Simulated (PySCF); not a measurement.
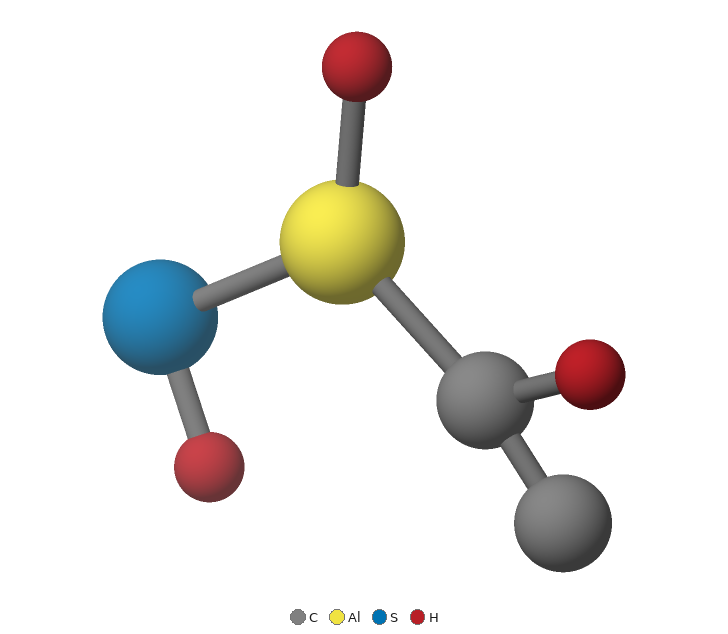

Computed geometry: PBE0-D4/def2-TZVP optimisation. No frequency run is at hand to confirm it as a minimum.

### Which formula does it have?

C₂H₃AlS, 7 atoms: 2 carbon, 3 hydrogen, 1 aluminium and 1 sulfur.

### What is the point group of this geometry?

Cs.

### How many atoms are distinct by symmetry?

7: 1 C, 1 C, 1 Al, 1 S, 1 H, 1 H, 1 H.

The PBE0-D4/def2-TZVP run behind this (7 atoms in its input) needed 56 s (wall time) on 2 threads of Intel Xeon at 2.6 GHz. The host was shared, so the time is rough.
